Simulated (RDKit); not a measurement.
**C2H3ClOSi (SMILES OC1=C[SiH]1Cl): levels of theory compared**

We compute a comparison of 3 runs (MMFF94, UFF, extended Hückel) of C2H3ClOSi. 

Program for the calculation: RDKit 2026.09.1.

2 further runs of the same task are left out: 2 set aside as unsound or not needed.

### Step 1. The structure to begin with

C2H3ClOSi has 8 atoms, charge 0, and is taken as a singlet. SMILES: `OC1=C[SiH]1Cl`. The shape is that of a GFN2-xTB optimisation. This is one conformer, not always the lowest.

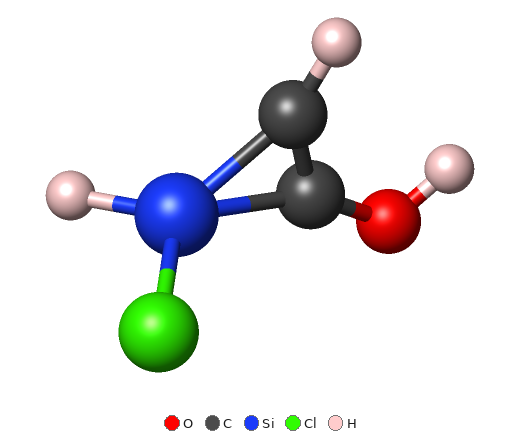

Viewed from a chosen angle; oxygen red, carbon dark grey, silicon blue, chlorine green, hydrogen pink.

### Step 2. A single-point energy at MMFF94 (run 1)

Input file mol.xyz:

```xyz
8

O      1.663760     0.731030     0.857410
C      0.539890     0.288810     0.287590
C     -0.734360     0.036450     0.659900
Si    -0.483970    -0.345520    -1.135040
Cl    -0.294360    -2.233280    -1.812250
H      1.519250     0.911140     1.799110
H     -1.306160     0.103710     1.568980
H     -0.904040     0.507670    -2.225690
```

Input file ff.py:

```python
# MMFF94 energy with RDKit
import json
import numpy as np
from rdkit import Chem
from rdkit.Chem import AllChem
from rdkit.Chem import rdDetermineBonds

m = Chem.MolFromXYZFile("mol.xyz")
rdDetermineBonds.DetermineBonds(m, charge=0)
print("perceived SMILES:", Chem.MolToSmiles(Chem.RemoveHs(m)))
symbols = [a.GetSymbol() for a in m.GetAtoms()]
start = m.GetConformer().GetPositions().copy()

props = AllChem.MMFFGetMoleculeProperties(m, mmffVariant="MMFF94")
ff = AllChem.MMFFGetMoleculeForceField(m, props)
e = ff.CalcEnergy()
g = np.array(ff.CalcGrad()).reshape(-1, 3)
print(f"MMFF94 energy {e:.5f} kcal/mol, gradient norm {np.linalg.norm(g):.4f} kcal/mol/angstrom")
print("atom  type  charge   gradient")
for i, a in enumerate(symbols):
    print(f"{a:<2}{i + 1:<3} {props.GetMMFFAtomType(i):4d} {props.GetMMFFPartialCharge(i):8.4f}  " + " ".join(f"{c:9.4f}" for c in g[i]))
names = ["Bond", "Angle", "StretchBend", "Oop", "Torsion", "VdW", "Ele"]
terms = []
for name in names:
    for other in names:
        getattr(props, f"SetMMFF{other}Term")(other == name)
    terms.append(AllChem.MMFFGetMoleculeForceField(m, props).CalcEnergy())
    print(f"{name:<12} {terms[-1]:11.5f} kcal/mol")
json.dump(dict(symbols=symbols, start=start.tolist(), energy=e, gradient=g.tolist(), charges_other=[props.GetMMFFPartialCharge(i) for i in range(len(symbols))], atom_types=[str(props.GetMMFFAtomType(i)) for i in range(len(symbols))], energy_term_names=names, energy_terms=terms), open("results.json", "w"))
```

Run with:

```sh
$ python ff.py
```

Standard output:

```text
perceived SMILES: OC1=C[Si@@H]1Cl
MMFF94 energy 64.20974 kcal/mol, gradient norm 157.8465 kcal/mol/angstrom
atom  type  charge   gradient
O 1      6  -0.5267    -0.5683    5.1815   22.1869
C 2      2  -0.1523    89.3917   40.0751   18.3404
C 3      2  -0.3790   -66.4790    4.5834   46.2899
Si4     19   1.0281   -28.0149  -35.3149  -66.7692
Cl5     12  -0.3701    -7.8805   -0.1536  -28.1931
H 6     29   0.4500     6.5029    1.1620   -2.9971
H 7      5   0.1500     3.0562    3.2569    9.3710
H 8      5  -0.2000     3.9919  -18.7905    1.7711
Bond             2.27799 kcal/mol
Angle           49.52449 kcal/mol
StretchBend      2.09301 kcal/mol
Oop              0.00041 kcal/mol
Torsion         -0.66774 kcal/mol
VdW              0.00948 kcal/mol
Ele             10.97210 kcal/mol
```

It took 0.14 s on 1 thread of Intel Xeon 6975P-C (Granite Rapids), shared host.

### Step 3. A single-point energy at UFF (run 2)

Input file mol.sdf:

```

     RDKit          3D

  8  8  0  0  0  0  0  0  0  0999 V2000
    1.6638    0.7310    0.8574 O   0  0  0  0  0  0  0  0  0  0  0  0
    0.5399    0.2888    0.2876 C   0  0  0  0  0  0  0  0  0  0  0  0
   -0.7344    0.0365    0.6599 C   0  0  0  0  0  0  0  0  0  0  0  0
   -0.4840   -0.3455   -1.1350 Si  0  0  2  0  0  4  0  0  0  0  0  0
   -0.2944   -2.2333   -1.8122 Cl  0  0  0  0  0  0  0  0  0  0  0  0
    1.5192    0.9111    1.7991 H   0  0  0  0  0  0  0  0  0  0  0  0
   -1.3062    0.1037    1.5690 H   0  0  0  0  0  0  0  0  0  0  0  0
   -0.9040    0.5077   -2.2257 H   0  0  0  0  0  0  0  0  0  0  0  0
  2  1  1  0
  3  2  2  0
  4  3  1  0
  4  2  1  0
  5  4  1  0
  6  1  1  0
  7  3  1  0
  4  8  1  6
M  END
$$$$
```

Input file run.py:

```python
# UFF energy with RDKit
import json
import numpy as np
from rdkit import Chem
from rdkit.Chem import AllChem

mol = Chem.MolFromMolFile("mol.sdf", removeHs=False)
symbols = [a.GetSymbol() for a in mol.GetAtoms()]
start = mol.GetConformer().GetPositions().copy()

ff = AllChem.UFFGetMoleculeForceField(mol)
e = ff.CalcEnergy()
g = np.array(ff.CalcGrad()).reshape(-1, 3)
print(f"UFF energy {e:.5f} kcal/mol, gradient norm {np.linalg.norm(g):.4f} kcal/mol/angstrom")
json.dump(dict(symbols=symbols, start=start.tolist(), energy=e, gradient=g.tolist()), open("results.json", "w"))
```

Run with:

```sh
$ python run.py
```

Standard output:

```text
UFF energy 127.90130 kcal/mol, gradient norm 204.5040 kcal/mol/angstrom
```

Run time: 0.14 s. Hardware: 1 thread of Intel Xeon 6975P-C (Granite Rapids), shared host.

### Step 4. Energy and one-electron properties at extended Hückel (run 3)

mol.xyz is that of step 2.

Input file run.py:

```python
import json
import numpy as np
from rdkit import Chem
from rdkit.Chem import AllChem
from rdkit.Chem import rdDetermineBonds
from rdkit.Chem import rdEHTTools

molecule = Chem.MolFromXYZFile("mol.xyz")
symbols = [a.GetSymbol() for a in molecule.GetAtoms()]
start = molecule.GetConformer().GetPositions().copy()

ok, res = rdEHTTools.RunMol(molecule, keepOverlapAndHamiltonianMatrices=True)
if not ok:
    raise RuntimeError("the extended Hueckel run failed")
eps = np.array(res.GetOrbitalEnergies())
nel = res.numElectrons
homo = (nel + 1) // 2 - 1
print(f"{res.numOrbitals} orbitals, {nel} valence electrons, sum of one-electron energies {res.totalEnergy:.4f} eV")
for i in range(max(0, homo - 3), min(len(eps), homo + 4)):
    print(f"{i + 1:4d} {eps[i]:10.4f} eV", "(HOMO)" if i == homo else "(LUMO)" if i == homo + 1 else "")
q = np.array(res.GetAtomicCharges())
print("Mulliken charges:", " ".join(f"{a}{i + 1}={c:+.3f}" for i, (a, c) in enumerate(zip(symbols, q))))
op = res.GetReducedOverlapPopulationMatrix()
pairs = [(k, i, op[i * (i + 1) // 2 + k]) for i in range(len(symbols)) for k in range(i) if abs(op[i * (i + 1) // 2 + k]) > 0.1]
print("reduced overlap populations above 0.1")
for k, i, p in pairs:
    print(f"  {symbols[k]}{k + 1}-{symbols[i]}{i + 1} {p:7.3f}")
json.dump(dict(symbols=symbols, start=start.tolist(), energy=res.totalEnergy * 23.060548, homo=eps[homo], lumo=eps[homo + 1] if homo + 1 < len(eps) else None, orbital_energies=eps.round(4).tolist(), charges_mulliken=q.tolist(), bond_orders=[[k + 1, i + 1, round(p, 4)] for k, i, p in pairs], nel=nel), open("results.json", "w"))
```

Run with:

```sh
$ python run.py
```

Standard output:

```text
!!! Warning !!! Distance between atoms 6 and 1 (0.969599 A) is suspicious.
23 orbitals, 28 valence electrons, sum of one-electron energies -507.0290 eV
  11   -13.9778 eV
  12   -12.9260 eV
  13   -12.5375 eV
  14   -11.6768 eV (HOMO)
  15    -7.6878 eV (LUMO)
  16    -2.3061 eV
  17     1.3059 eV
Mulliken charges: O1=-0.691 C2=+0.099 C3=-0.622 Si4=+1.280 Cl5=-0.309 H6=+0.416 H7=+0.055 H8=-0.229
reduced overlap populations above 0.1
  O1-C2   0.643
  C2-C3   1.207
  C2-Si4   0.557
  C3-Si4   0.530
  Si4-Cl5   0.765
  O1-H6   0.614
  C3-H7   0.783
  Si4-H8   0.736
```

Run time: 0.14 s. Hardware: 1 thread of Intel Xeon 6975P-C (Granite Rapids), shared host.

Atomic charges (e):

| atom | Mulliken |
| --- | --- |
| O1 | -0.691 |
| C2 | +0.099 |
| C3 | -0.622 |
| Si4 | +1.280 |
| Cl5 | -0.309 |
| H6 | +0.416 |
| H7 | +0.055 |
| H8 | -0.229 |

### Step 5. The series

| run | level | task | energy (Eh) | largest force (eV/Å) | wall time |
| --- | --- | --- | --- | --- | --- |
| 1 | MMFF94 | energy | 0.102325 | 4.322 | 0.14 s |
| 2 | UFF | energy | 0.203824 | 5.310 | 0.14 s |
| 3 | extended Hückel | properties | -18.632971 | – | 0.14 s |

### Step 6. Results

```
                      quantity         value
run 3: sum of orbital energies  -18.63297 Eh
            run 3: HOMO energy     -11.68 eV
            run 3: LUMO energy      -7.69 eV
          run 3: HOMO–LUMO gap       3.99 eV
```

In words: Force-field and semi-empirical energies have zeros of their own, so their totals don't compare. All runs together took 0.42 s, the longest 0.14 s.
